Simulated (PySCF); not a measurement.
## Geometry relaxation of CH$_{5}$AlClN

CH$_{5}$AlClN, SMILES C[NH][AlH][Cl], computed with PBE0-D3(BJ)/def2-SVP geometry optimisation, gas phase (PySCF 2.14.0).

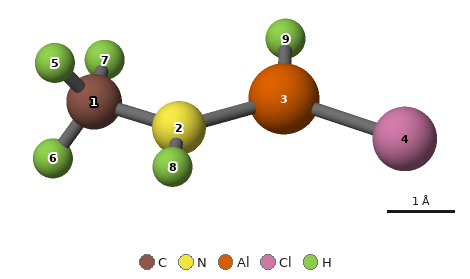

The starting structure (ball-and-stick view, seen at a tilt; atoms are numbered from 1 in the order of the input). Sticks mark near contacts.

**Results in brief**

```tsv
quantity	value
outcome	converged
total energy	−797.922881 hartree
dipole moment	2.24 D
point group	C1
hardware	1 CPU thread, shared host
wall time	12 s
peak memory	0.35 GiB
```

**The input**
```
{"job": {"xc": "PBE0", "basis": "def2-SVP", "d3": "d3bj", "grid": 1, "shake": 0.01, "kind": "geom"}, "charge": 0, "multiplicity": 1}
C     -1.282700    -0.162170    -0.201400
N      0.079650    -0.566870    -0.065500
Al     1.461660     0.491440     0.261690
Cl     3.416810    -0.162660     0.452820
H     -1.948250    -0.609180     0.536990
H     -1.701000    -0.375200    -1.199060
H     -1.336350     0.942070    -0.072670
H      0.176630    -1.563580    -0.185540
H      1.191360     1.988990     0.438930
```

The first line tells a small driver script what to run in PySCF; the rest is the geometry in Å.

Launched with:
```bash
OMP_NUM_THREADS=1 python <driver script> task.json out
```

**The program's output**
```
step   0  E = -797.92030772  max force = 0.020893
step   1  E = -797.92276128  max force = 0.002342
step   2  E = -797.92283952  max force = 0.001229
step   3  E = -797.92287205  max force = 0.000569
step   4  E = -797.92288103  max force = 0.000354
optimisation converged
```

**Trajectory as extended XYZ (Å, eV, eV/Å), 5 frames, from step=0 to step=4**
```
9
Properties=species:S:1:pos:R:3:forces:R:3 step=0 energy=-21712.51751
C    -1.2827   -0.1622   -0.2014   -0.0920   1.0743  -0.3170
N     0.0796   -0.5669   -0.0655    0.6121  -0.2331   0.0745
Al    1.4617    0.4914    0.2617   -0.5809  -0.2039  -0.0688
Cl    3.4168   -0.1627    0.4528    0.5461  -0.3920  -0.0079
H    -1.9483   -0.6092    0.5370   -0.2960  -0.2131   0.3808
H    -1.7010   -0.3752   -1.1991   -0.0488  -0.0609  -0.1020
H    -1.3363    0.9421   -0.0727   -0.1877  -0.3273  -0.0083
H     0.1766   -1.5636   -0.1855    0.1983  -0.3250  -0.0130
H     1.1914    1.9890    0.4389   -0.1511   0.6811   0.0615
9
Properties=species:S:1:pos:R:3:forces:R:3 step=1 energy=-21712.58427
C    -1.0225    0.2091    0.1611    0.0454  -0.1091   0.0521
N     0.3798   -0.1344    0.2790   -0.1196   0.0757  -0.0222
Al    1.7160    1.0055    0.4862   -0.0774   0.0410   0.0558
Cl    3.6608    0.2038    0.5401    0.0528   0.0145  -0.0105
H    -1.6469   -0.2605    0.9444    0.0390   0.0044  -0.0131
H    -1.4488   -0.0810   -0.8146   -0.0283  -0.0259  -0.0495
H    -1.1647    1.2969    0.2547    0.0391   0.0274   0.0166
H     0.5453   -1.1347    0.1988    0.0154   0.0926   0.0058
H     1.4493    2.5574    0.6532    0.0335  -0.1204  -0.0349
9
Properties=species:S:1:pos:R:3:forces:R:3 step=2 energy=-21712.58640
C    -1.0321    0.2003    0.1617    0.0258   0.0586   0.0289
N     0.3740   -0.1144    0.2798   -0.0450  -0.0511  -0.0321
Al    1.7236    1.0063    0.4938   -0.0585   0.0455  -0.0006
Cl    3.6764    0.2190    0.5354   -0.0075  -0.0132  -0.0013
H    -1.6440   -0.2809    0.9464    0.0077  -0.0042   0.0004
H    -1.4561   -0.0965   -0.8153    0.0107  -0.0068   0.0046
H    -1.1876    1.2868    0.2591   -0.0107  -0.0064  -0.0013
H     0.5459   -1.1115    0.1985    0.0632  -0.0252   0.0016
H     1.4682    2.5530    0.6435    0.0143   0.0027  -0.0001
9
Properties=species:S:1:pos:R:3:forces:R:3 step=3 energy=-21712.58729
C    -1.0295    0.1957    0.1645    0.0026   0.0131   0.0064
N     0.3768   -0.1148    0.2774   -0.0199  -0.0035  -0.0198
Al    1.7148    1.0183    0.4918   -0.0038  -0.0157  -0.0086
Cl    3.6631    0.2187    0.5323    0.0106   0.0082   0.0029
H    -1.6360   -0.2889    0.9508   -0.0112  -0.0037   0.0042
H    -1.4552   -0.1022   -0.8117    0.0019   0.0015   0.0147
H    -1.1881    1.2817    0.2638   -0.0117  -0.0108  -0.0034
H     0.5605   -1.1100    0.1961    0.0292  -0.0151  -0.0007
H     1.4620    2.5637    0.6377    0.0022   0.0259   0.0043
9
Properties=species:S:1:pos:R:3:forces:R:3 step=4 energy=-21712.58753
C    -1.0296    0.1873    0.1689   -0.0018  -0.0170  -0.0033
N     0.3796   -0.1134    0.2723    0.0026   0.0137  -0.0065
Al    1.7104    1.0288    0.4845    0.0096  -0.0174   0.0037
Cl    3.6617    0.2354    0.5327    0.0035   0.0110  -0.0043
H    -1.6288   -0.3017    0.9583   -0.0028  -0.0045   0.0059
H    -1.4589   -0.1136   -0.8045   -0.0033  -0.0011   0.0069
H    -1.1966    1.2718    0.2687    0.0000  -0.0046  -0.0001
H     0.5755   -1.1068    0.1909   -0.0043   0.0018  -0.0022
H     1.4551    2.5743    0.6310   -0.0033   0.0182  -0.0002
```

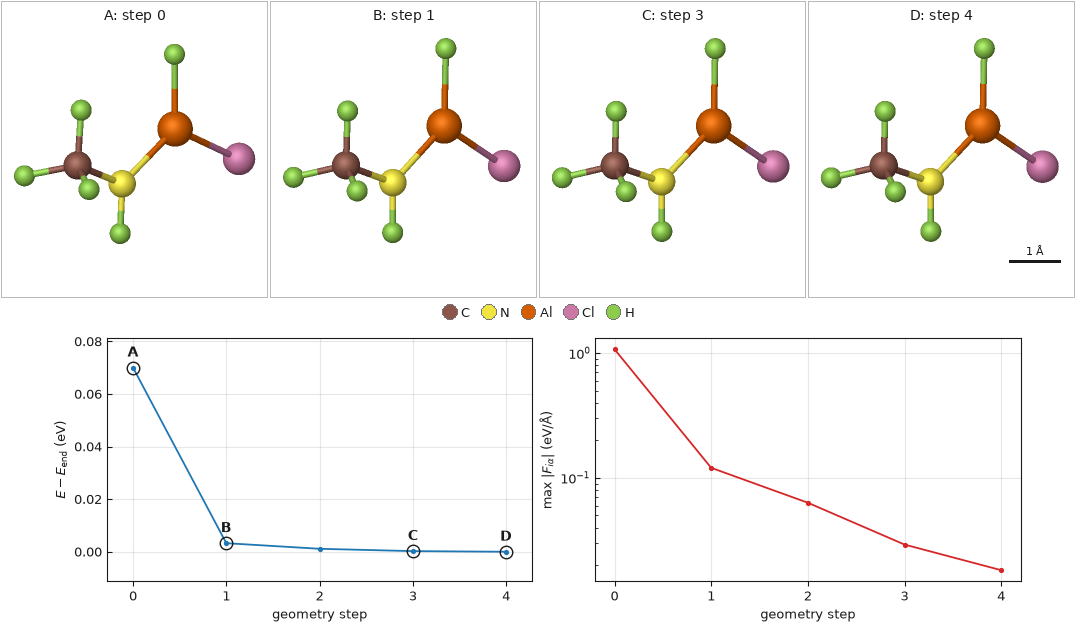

Frames of the relaxation (ball-and-stick view, seen at a tilt) above the curves, on which the letters mark them (steps are counted from 0).

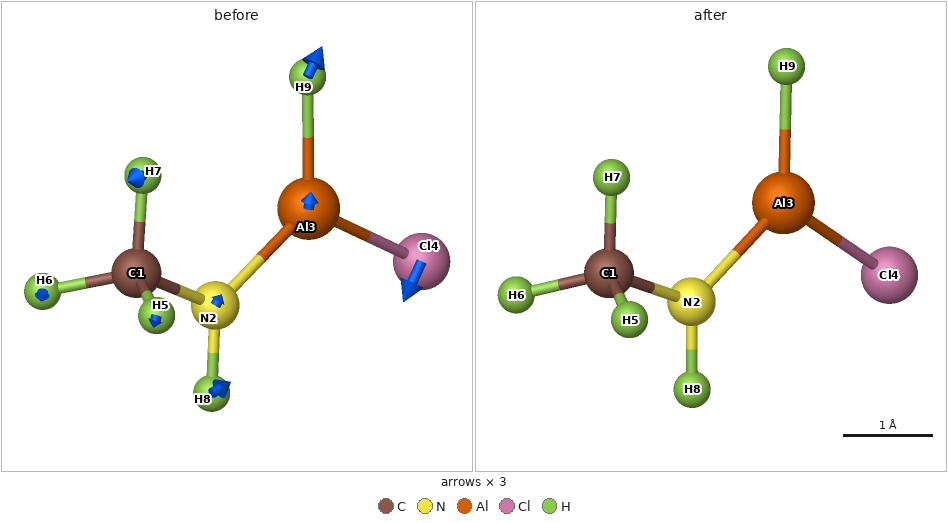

Before (left) and after (right) the relaxation, at one scale (ball-and-stick view, seen at a tilt). The blue arrows give the displacements, magnified 3 times. The largest move after the best rigid fit is that of Cl4, 0.17 Å. By element the largest moves are Cl 0.17 Å, H 0.13 Å, Al 0.07 Å, N 0.05 Å, C 0.02 Å. Among the contacts that change: Al3–H9 1.532 → 1.573 Å, Al3–Cl4 2.071 → 2.107 Å, C1–N2 1.428 → 1.445 Å, C1–H5 1.090 → 1.105 Å. Among the angles that change: N2–Al3–Cl4 124.4° → 117.2°, N2–Al3–H9 117.9° → 121.6°, Cl4–Al3–H9 117.7° → 121.2°. After 4 geometry steps the energy has fallen by 0.070 eV. The largest force component goes from 1.1 to 0.018 eV/Å. (Atoms are counted from 1 in the order of the input.)

Hardware used: one thread of Arm Neoverse V1. The machine was shared with other jobs.
